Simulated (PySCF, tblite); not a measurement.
# C₃H₁₆BNSi₃: geometry, infrared bands and NMR shifts

Aim: predict the infrared bands and NMR shifts of C₃H₁₆BNSi₃ (`CB(C)[Si@H](C[SiH3])N[SiH3]`).

Computed with tblite 0.8.0 and PySCF 2.14.0, with density-fitted response routines of our own, on a single molecule in the gas phase. Atoms are numbered from 0 throughout.

### 1 The starting structure

24 atoms, charge 0, multiplicity 1; geometry from: force field or distance geometry start.

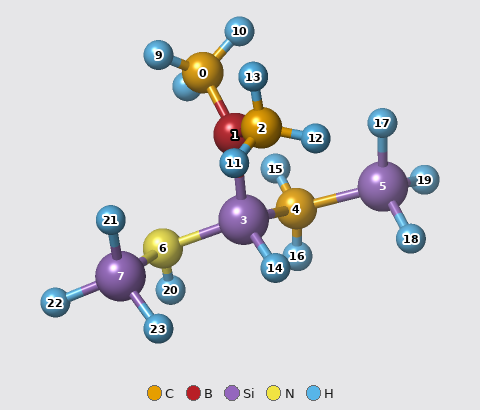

As it starts; carbon amber, boron red, silicon purple, nitrogen yellow, hydrogen blue, atoms numbered.

### 2 Optimising the geometry with GFN2-xTB

Job settings and geometry (Å):

```
{"job": {"kind": "relax", "xc": "GFN2-xTB", "basis": "xTB"}, "charge": 0, "multiplicity": 1}
C     -1.730500    -0.618600     1.508900
B     -0.223700    -0.420900     1.077400
C      0.954100    -0.659200     2.146300
Si     0.234000     0.108900    -0.740700
C     -0.535300     1.760600    -1.105800
Si     0.215500     3.082400    -0.030800
N     -0.392200    -1.111800    -1.893600
Si     0.638500    -2.574500    -1.760200
H     -2.402400    -0.419300     0.647900
H     -1.901300    -1.658100     1.862800
H     -1.987400     0.087700     2.328600
H      1.612500    -1.464800     1.783100
H      1.520800     0.283700     2.270900
H      0.523700    -0.948300     3.122700
H      1.692700     0.224200    -0.863100
H     -1.630400     1.715900    -0.921500
H     -0.346100     2.018700    -2.173600
H     -0.044800     2.764900     1.384300
H      1.671700     3.138000    -0.250200
H     -0.370600     4.386800    -0.353800
H     -0.243800    -0.720100    -2.842900
H      0.522700    -3.146300    -0.411200
H      0.182500    -3.568300    -2.731300
H      2.028100    -2.241600    -2.046500
```

Started as:

```sh
$ OMP_NUM_THREADS=1 python probes_run.py task.json out
```

This one command runs all jobs of the session in turn.

Standard output:

```text
step      E/eV     max force
  0    -650.80236    1.842
  1    -650.96313    1.252
  2    -651.05345    0.572
  3    -651.08818    0.614
  4    -651.12711    0.449
  5    -651.14778    0.364
  6    -651.17471    0.459
  7    -651.19512    0.416
  8    -651.21267    0.320
  9    -651.22484    0.290
 10    -651.23541    0.297
 11    -651.24494    0.281
 12    -651.25304    0.260
 13    -651.25990    0.198
 14    -651.26569    0.171
 15    -651.27060    0.145
 16    -651.27492    0.155
 17    -651.27863    0.151
 18    -651.28153    0.141
 19    -651.28383    0.098
 20    -651.28577    0.117
 21    -651.28806    0.144
 22    -651.29069    0.140
 23    -651.29332    0.128
 24    -651.29566    0.101
 25    -651.29782    0.092
 26    -651.29988    0.119
 27    -651.30191    0.117
 28    -651.30408    0.116
 29    -651.30660    0.127
 30    -651.30961    0.116
 31    -651.31284    0.126
 32    -651.31577    0.109
 33    -651.31821    0.107
 34    -651.32028    0.095
 35    -651.32196    0.084
 36    -651.32339    0.108
 37    -651.32495    0.103
 38    -651.32709    0.115
 39    -651.33012    0.158
 40    -651.33365    0.192
 41    -651.33660    0.149
 42    -651.33868    0.080
 43    -651.34029    0.086
 44    -651.34180    0.083
 45    -651.34336    0.088
 46    -651.34487    0.071
 47    -651.34619    0.064
 48    -651.34727    0.070
 49    -651.34819    0.062
 50    -651.34913    0.077
 51    -651.35021    0.085
 52    -651.35122    0.082
 53    -651.35189    0.044
 54    -651.35226    0.040
 55    -651.35258    0.036
 56    -651.35302    0.044
 57    -651.35338    0.046
 58    -651.35359    0.030
 59    -651.35371    0.024
 60    -651.35384    0.027
 61    -651.35402    0.035
 62    -651.35426    0.042
 63    -651.35447    0.032
 64    -651.35464    0.024
 65    -651.35480    0.027
 66    -651.35500    0.042
 67    -651.35524    0.043
 68    -651.35548    0.036
 69    -651.35570    0.036
 70    -651.35594    0.041
 71    -651.35629    0.060
 72    -651.35676    0.064
 73    -651.35724    0.043
 74    -651.35768    0.042
 75    -651.35815    0.056
 76    -651.35885    0.094
 77    -651.35997    0.118
 78    -651.36135    0.104
 79    -651.36268    0.083
 80    -651.36362    0.051
 81    -651.36417    0.055
 82    -651.36474    0.068
 83    -651.36507    0.155
 84    -651.36577    0.062
 85    -651.36618    0.093
 86    -651.36669    0.041
 87    -651.36711    0.045
 88    -651.36768    0.044
 89    -651.36807    0.036
 90    -651.36845    0.043
 91    -651.36873    0.044
 92    -651.36905    0.038
 93    -651.36940    0.045
 94    -651.36974    0.054
 95    -651.37006    0.061
 96    -651.37036    0.068
 97    -651.37069    0.056
 98    -651.37103    0.041
 99    -651.37130    0.048
100    -651.37152    0.053
101    -651.37176    0.047
102    -651.37203    0.028
103    -651.37217    0.017
104    -651.37226    0.021
105    -651.37231    0.021
106    -651.37238    0.017
107    -651.37246    0.019
108    -651.37255    0.018
109    -651.37262    0.021
110    -651.37270    0.021
111    -651.37280    0.022
112    -651.37291    0.025
113    -651.37304    0.026
114    -651.37319    0.028
115    -651.37338    0.031
116    -651.37364    0.035
117    -651.37393    0.033
118    -651.37419    0.035
119    -651.37442    0.033
120    -651.37462    0.040
121    -651.37483    0.036
122    -651.37500    0.030
123    -651.37520    0.031
124    -651.37539    0.026
125    -651.37562    0.033
126    -651.37582    0.035
127    -651.37596    0.047
128    -651.37611    0.023
129    -651.37626    0.021
130    -651.37646    0.034
131    -651.37661    0.032
132    -651.37676    0.024
133    -651.37683    0.018
134    -651.37689    0.020
135    -651.37696    0.022
136    -651.37702    0.018
137    -651.37709    0.020
138    -651.37715    0.020
139    -651.37723    0.027
140    -651.37732    0.025
141    -651.37740    0.016
142    -651.37745    0.015
143    -651.37751    0.016
144    -651.37759    0.025
145    -651.37770    0.028
146    -651.37785    0.025
147    -651.37796    0.032
148    -651.37811    0.028
149    -651.37821    0.026
150    -651.37839    0.024
151    -651.37852    0.029
152    -651.37868    0.024
153    -651.37880    0.019
154    -651.37889    0.025
155    -651.37895    0.022
156    -651.37904    0.028
157    -651.37914    0.023
158    -651.37929    0.021
159    -651.37938    0.021
160    -651.37947    0.019
161    -651.37952    0.018
162    -651.37956    0.018
163    -651.37961    0.016
164    -651.37965    0.013
165    -651.37967    0.011
166    -651.37968    0.008
```

Relaxation path: (not every step is listed)

| step | energy from step 0 (eV) | largest force (eV/Å) |
| --- | --- | --- |
| 0 | 0.0000 | 1.8418 |
| 1 | -0.1608 | 1.2521 |
| 2 | -0.2511 | 0.5721 |
| 3 | -0.2858 | 0.6142 |
| 4 | -0.3247 | 0.4489 |
| 5 | -0.3454 | 0.3644 |
| 6 | -0.3723 | 0.4591 |
| 7 | -0.3928 | 0.4162 |
| 8 | -0.4103 | 0.3199 |
| 23 | -0.4910 | 0.1278 |
| 38 | -0.5247 | 0.1151 |
| 53 | -0.5495 | 0.0442 |
| 68 | -0.5531 | 0.0365 |
| 83 | -0.5627 | 0.1549 |
| 98 | -0.5687 | 0.0411 |
| 113 | -0.5707 | 0.0262 |
| 128 | -0.5738 | 0.0234 |
| 143 | -0.5752 | 0.0159 |
| 158 | -0.5769 | 0.0215 |
| 161 | -0.5772 | 0.0177 |
| 162 | -0.5772 | 0.0181 |
| 163 | -0.5772 | 0.0164 |
| 164 | -0.5773 | 0.0127 |
| 165 | -0.5773 | 0.0108 |
| 166 | -0.5773 | 0.0085 |

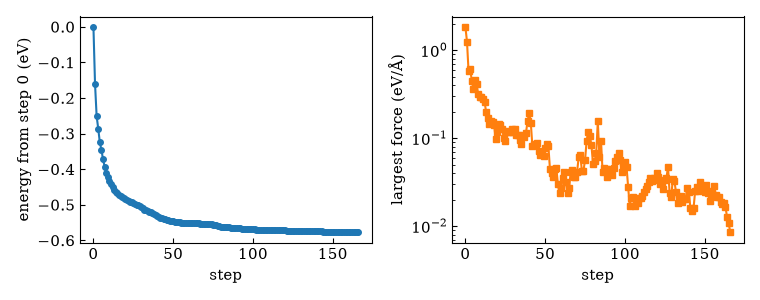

Energy and force, step by step.

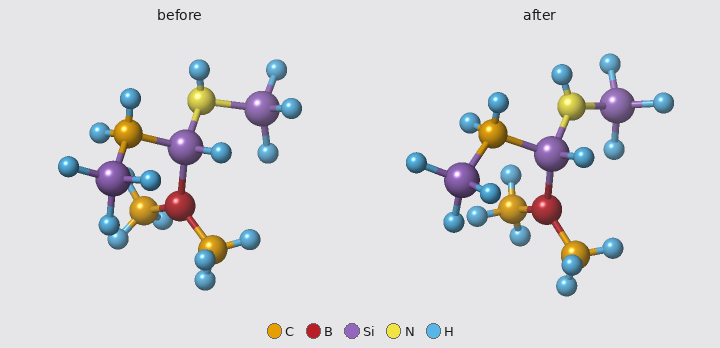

The geometry before (left) and after (right).

Close pairs (by a distance rule), those that changed most:

| bond | before (Å) | after (Å) | change (Å) |
| --- | --- | --- | --- |
| N6–Si7 | 1.794 | 1.724 | -0.071 |
| Si3–C4 | 1.858 | 1.914 | +0.056 |
| Si3–N6 | 1.792 | 1.754 | -0.038 |
| B1–C2 | 1.608 | 1.574 | -0.034 |
| N6–H20 | 1.038 | 1.008 | -0.030 |
| C4–Si5 | 1.862 | 1.888 | +0.026 |
| C4–H16 | 1.115 | 1.090 | -0.025 |
| C0–H9 | 1.111 | 1.089 | -0.022 |

The end geometry stands in the next job.

### 3 Infrared spectrum with GFN2-xTB

Job settings and geometry (Å):

```
{"job": {"kind": "ir", "xc": "GFN2-xTB", "basis": "xTB"}, "charge": 0, "multiplicity": 1}
C     -1.533285    -0.748317     1.407055
B     -0.011682    -0.468473     1.115556
C      1.048505    -0.678468     2.260433
Si     0.552417     0.188647    -0.644548
C     -0.324602     1.805986    -1.173893
Si    -0.074667     3.240381     0.028432
N      0.095618    -0.993289    -1.857319
Si     0.324854    -2.701177    -1.812427
H     -2.068713    -1.146548     0.546703
H     -1.722394    -1.400731     2.258680
H     -2.007876     0.208875     1.637472
H      1.703974    -1.508104     1.989661
H      1.706357     0.184077     2.364379
H      0.631820    -0.904313     3.240688
H      2.004345     0.466654    -0.831082
H     -1.392244     1.609813    -1.275006
H      0.024048     2.103144    -2.162589
H     -0.557662     2.862089     1.362597
H      1.343563     3.591754     0.127205
H     -0.821361     4.423722    -0.416017
H     -0.046757    -0.613922    -2.780016
H     -0.006446    -3.126797    -0.452083
H     -0.584559    -3.270291    -2.809724
H      1.705011    -3.104948    -2.116601
```

Standard output:

```text
mode    cm-1     km/mol
  1       8.7      0.21
  2      41.9      0.62
  3      46.5      1.84
  4      58.3      0.25
  5      68.3      0.53
  6      75.1      0.41
  7      77.9      0.38
  8      98.9      1.30
  9     110.9      0.59
 10     129.7      0.58
 11     175.1      0.93
 12     213.6      1.95
 13     255.7      0.85
 14     294.3      1.42
 15     338.5      0.59
 16     391.0     64.39
 17     491.1     23.73
 18     497.1     15.69
 19     537.8     17.02
 20     561.6     59.27
 21     575.6     34.00
 22     631.8     26.43
 23     663.8    155.58
 24     669.7     33.95
 25     690.4     64.39
 26     722.1    278.63
 27     737.0    121.47
 28     762.1    241.55
 29     794.9    137.77
 30     797.2    207.40
 31     799.1    558.86
 32     808.1    298.75
 33     815.3    143.09
 34     829.2    136.57
 35     837.9    230.15
 36     842.9     68.28
 37     882.9      5.04
 38     968.3    274.14
 39    1009.1      3.40
 40    1116.2     79.88
 41    1120.8    113.86
 42    1127.3     61.70
 43    1186.8    196.51
 44    1377.5     53.45
 45    1384.8     13.49
 46    1458.7      0.44
 47    1474.9      2.35
 48    1483.0      3.24
 49    1493.0      3.03
 50    1497.9      0.21
 51    2034.5    366.96
 52    2187.6    430.08
 53    2212.2    416.05
 54    2221.0    332.75
 55    2236.7    318.93
 56    2248.3    295.68
 57    2251.8    305.42
 58    2970.4     46.71
 59    2972.2     17.83
 60    2980.6     24.03
 61    2985.7     26.26
 62    3007.9      7.63
 63    3011.7     57.65
 64    3018.8     36.21
 65    3020.9     24.45
 66    3462.0      1.73
```

The strongest bands and the atoms that carry them (share of the mass-weighted mode):

| cm⁻¹ | km/mol | atoms |
| --- | --- | --- |
| 799 | 558.9 | H19 33 %, H18 23 %, H17 21 % |
| 808 | 298.8 | H23 45 %, H22 24 %, H21 13 % |
| 2034 | 367.0 | H14 97 % |
| 2188 | 430.1 | H23 91 % |
| 2212 | 416.1 | H17 81 %, H19 15 % |
| 2221 | 332.8 | H19 80 %, H17 15 % |
| 2237 | 318.9 | H22 94 % |
| 2252 | 305.4 | H18 95 % |

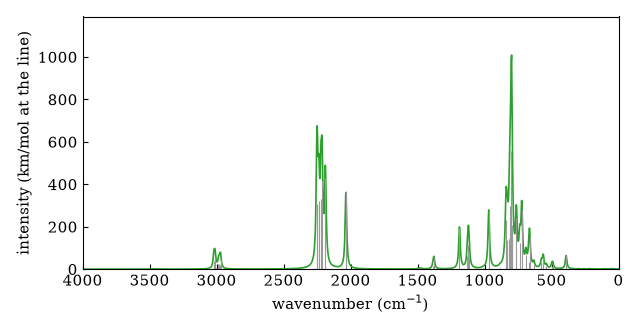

The infrared spectrum from these modes, unscaled. Lines are broadened to a width of 14 cm⁻¹ (Lorentzian).

### 4 Shielding tensors: PBE0/pcSseg-1

Same as in step 3 but for these lines:

```diff
@@ -1,2 +1,2 @@
-{"job": {"kind": "ir", "xc": "GFN2-xTB", "basis": "xTB"}, "charge": 0, "multiplicity": 1}
+{"job": {"kind": "nmr", "xc": "PBE0", "basis": "pcSseg-1"}, "charge": 0, "multiplicity": 1}
 C     -1.533285    -0.748317     1.407055
```

Method: GIAO PBE0/pcSseg-1 NMR shielding, non-relativistic, gas phase.

Standard output:

```text
coarse grid: 20200 points
cycle   1  E = -1071.2436375602  dE =  2.891e-01  |g| = 6.607e-01  |ddm| = 4.295e+00
cycle   2  E = -1071.1755207722  dE =  6.812e-02  |g| = 8.454e-01  |ddm| = 1.437e+00
cycle   3  E = -1071.3455980050  dE = -1.701e-01  |g| = 1.039e-01  |ddm| = 9.423e-01
cycle   4  E = -1071.3478704973  dE = -2.272e-03  |g| = 3.384e-02  |ddm| = 1.371e-01
cycle   5  E = -1071.3481386624  dE = -2.682e-04  |g| = 6.646e-03  |ddm| = 3.810e-02
cycle   6  E = -1071.3481491243  dE = -1.046e-05  |g| = 2.754e-03  |ddm| = 1.120e-02
cycle   7  E = -1071.3481511079  dE = -1.984e-06  |g| = 3.039e-04  |ddm| = 2.871e-03
final grid: 177560 points
cycle   8  E = -1071.3870558548  dE = -3.721e-05  |g| = 8.801e-03  |ddm| = 3.519e-02
cycle   9  E = -1071.3870460325  dE =  9.822e-06  |g| = 1.095e-02  |ddm| = 1.765e-02
cycle  10  E = -1071.3870747580  dE = -2.873e-05  |g| = 1.051e-03  |ddm| = 1.004e-02
cycle  11  E = -1071.3870749990  dE = -2.410e-07  |g| = 2.397e-04  |ddm| = 1.311e-03
cycle  12  E = -1071.3870750109  dE = -1.194e-08  |g| = 5.097e-05  |ddm| = 2.364e-04
cycle  13  E = -1071.3870750114  dE = -5.066e-10  |g| = 2.574e-05  |ddm| = 8.982e-05
converged SCF energy = -1071.3870750114

GIAO shielding tensors (ppm)
atom      isotropic    diamagn.    paramagn.     s11        s22        s33       span
  0 C      164.915     255.213     -90.298    137.514    174.812    182.418     44.904
  1 B      -10.737     197.999    -208.737    -88.511    -75.426    131.725    220.237
  2 C      159.782     254.073     -94.292    126.456    173.446    179.444     52.988
  3 Si     379.817     882.949    -503.131    350.982    369.834    418.636     67.655
  4 C      191.837     260.333     -68.496    187.159    189.576    198.775     11.615
  5 Si     428.539     880.096    -451.557    403.956    408.430    473.231     69.276
  6 N      258.704     325.478     -66.774    237.133    252.997    285.982     48.849
  7 Si     406.101     880.252    -474.151    363.337    381.989    472.976    109.639
  8 H       29.560      33.759      -4.199     25.798     29.850     33.031      7.233
  9 H       29.982      31.612      -1.629     26.768     28.588     34.590      7.822
 10 H       30.758      32.684      -1.925     26.293     30.109     35.873      9.580
 11 H       30.366      31.479      -1.114     26.827     29.182     35.088      8.261
 12 H       30.036      32.120      -2.085     26.605     29.471     34.031      7.426
 13 H       29.982      31.235      -1.253     26.817     29.030     34.098      7.280
 14 H       26.575      32.169      -5.594     23.281     25.416     31.028      7.747
 15 H       31.669      34.747      -3.078     27.228     29.757     38.021     10.793
 16 H       31.567      32.084      -0.517     26.422     29.663     38.615     12.193
 17 H       28.334      30.327      -1.993     24.319     28.324     32.360      8.041
 18 H       27.891      29.410      -1.519     24.544     26.130     32.999      8.455
 19 H       27.672      28.412      -0.740     23.985     25.109     33.922      9.937
 20 H       32.383      33.332      -0.948     22.832     31.187     43.132     20.300
 21 H       27.662      31.049      -3.387     23.676     28.257     31.052      7.376
 22 H       26.949      28.808      -1.860     23.228     24.875     32.744      9.516
 23 H       26.971      28.957      -1.986     23.259     24.747     32.908      9.650
```

Run time: 62 s. Hardware: 1 thread of Arm Neoverse V1, shared host; peak memory 1.1 GiB.

Shifts follow as δ = σ(reference) − σ, with reference shieldings (ppm) from runs at the same level and on the same kind of geometry: 1H TMS 31.72, 13C TMS 186.9, 29Si TMS 349.2, 15N NH3 267.7, 11B BF3·OEt2 100.1. The references are single molecules in the gas phase, so shifts against H2O, NH3, PH3, H3PO4 or CFCl3 are not on the usual liquid scales and can be off by tens of ppm. Atoms listed in one row are averaged.

| atoms | environment | σ (ppm) | δ (ppm) | δ scaled to CDCl3 |
| --- | --- | --- | --- | --- |
| C0, C2 | methyl carbon bonded to B | 162.3 | 24.6 | 22.1 |
| C4 | sp3 CH2 bonded to 2 Si | 191.8 | -4.9 | -6.7 |
| H14 | hydrogen on a silicon bonded to C, B, N | 26.57 | 5.14 | – |
| H21, H22, H23 | hydrogen on a silicon bonded to N | 27.19 | 4.52 | – |
| H17, H18, H19 | hydrogen on a silicon bonded to C | 27.97 | 3.75 | – |
| H8, H9, H10, H11, H12, H13 | hydrogen on a methyl carbon bonded to B | 30.11 | 1.60 | 1.62 |
| H16 | hydrogen on an sp3 CH2 bonded to 2 Si | 31.57 | 0.15 | 0.25 |
| H15 | hydrogen on an sp3 CH2 bonded to 2 Si | 31.67 | 0.05 | 0.15 |
| H20 | hydrogen on a nitrogen bonded to 2 Si | 32.38 | -0.67 | – |
| B1 | boron bonded to 2 C, Si | -10.7 | 110.8 | – |
| Si3 | silicon bonded to C, B, N, H | 379.8 | -30.7 | – |
| Si7 | silicon bonded to N, 3 H | 406.1 | -56.9 | – |
| Si5 | silicon bonded to C, 3 H | 428.5 | -79.4 | – |
| N6 | nitrogen bonded to 2 Si, H | 258.7 | 9.0 | – |

The scaled column applies a straight-line fit of computed shieldings to shifts measured in CDCl3 (root-mean-square error 0.16 ppm for H, 1.9 ppm for C).

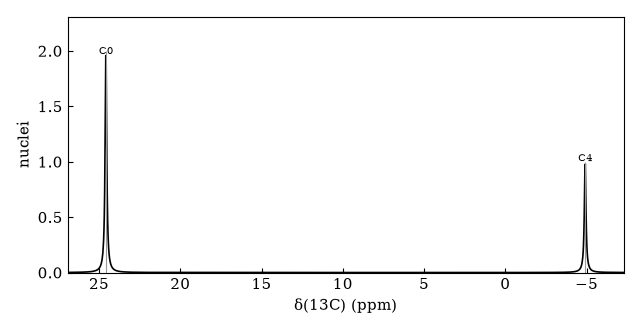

13C lines at the computed shifts, without couplings. Lines are broadened to a width of 0.12 ppm (Lorentzian).

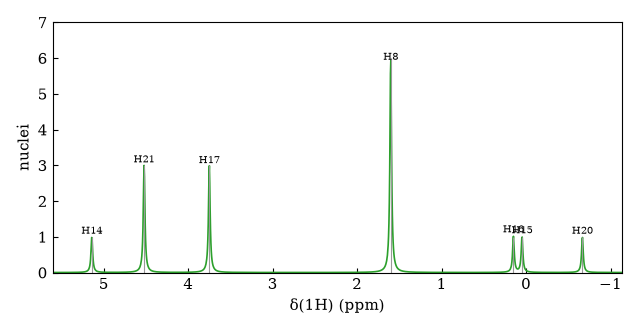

1H lines at the computed shifts, without couplings. Lines are broadened to a width of 0.02 ppm (Lorentzian).

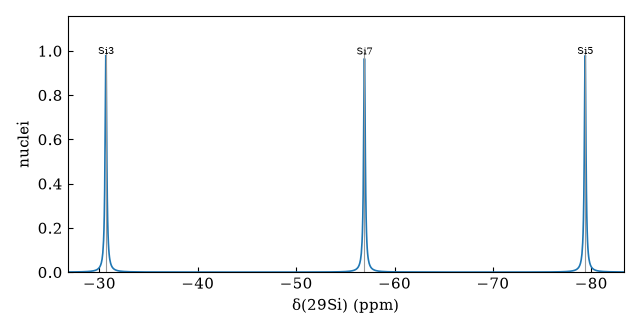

29Si lines at the computed shifts, without couplings. Lines are broadened to a width of 0.19 ppm (Lorentzian).

Charges from the same density, by scheme (e):

| atoms | Mulliken | IAO | Hirshfeld | ESP fit |
| --- | --- | --- | --- | --- |
| C0, C2 | -0.49 | -0.56 | -0.19 | -0.64 |
| B1 | 0.02 | 0.07 | 0.13 | 0.61 |
| Si3 | 0.88 | 0.88 | 0.32 | 0.43 |
| C4 | -0.87 | -0.82 | -0.25 | -0.55 |
| Si5 | 0.48 | 0.60 | 0.31 | 0.46 |
| N6 | -0.84 | -0.93 | -0.33 | -0.85 |
| Si7 | 0.61 | 0.75 | 0.34 | 0.55 |

Hirshfeld charges:

C0 -0.19; B1 0.13; C2 -0.19; Si3 0.32; C4 -0.25; Si5 0.31; N6 -0.33; Si7 0.34; H8 0.04; H9 0.04; H10 0.05; H11 0.05; H12 0.04; H13 0.04; H14 -0.10; H15 0.04; H16 0.04; H17 -0.08; H18 -0.08; H19 -0.08; H20 0.11; H21 -0.08; H22 -0.08; H23 -0.09

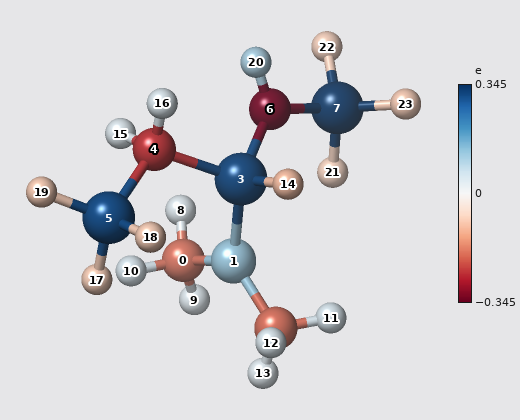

Hirshfeld charges, as colours on the atoms.

Mayer bond orders: C0–B1 1.07, B1–C2 1.05, B1–Si3 0.90, Si3–C4 0.89, C4–Si5 0.94, Si3–N6 0.91, N6–Si7 1.00.

### 5 Results

| quantity | value |
| --- | --- |
| strongest single infrared mode (GFN2-xTB) | 799 cm⁻¹, 559 km/mol |
| zero-point energy (GFN2-xTB) | 109.9 kcal/mol |
| 13C shifts against TMS (PBE0/pcSseg-1, means over atoms taken as alike) | 24.6, -4.9 ppm |
| 1H shifts against TMS (PBE0/pcSseg-1, means over atoms taken as alike) | 5.14, 4.52, 3.75, 1.60, 0.15, 0.05, -0.67 ppm |
| 11B shifts against BF3·OEt2 (PBE0/pcSseg-1) | 110.8 ppm |
| 29Si shifts against TMS (PBE0/pcSseg-1) | -30.7, -56.9, -79.4 ppm |
| 15N shifts against NH3 (PBE0/pcSseg-1) | 9.0 ppm |

Over 166 steps the energy fell by 0.577 eV; of the close pairs, N6–Si7 changed most, 1.794 to 1.724 Å. All 66 modes are real, so the xTB geometry is a minimum. Unscaled tight-binding wavenumbers are off by several per cent, some by more. Its intensities can rank the bands wrongly. At PBE0/pcSseg-1: The largest span, 220 ppm, is at B1, where the paramagnetic term is -209 ppm.
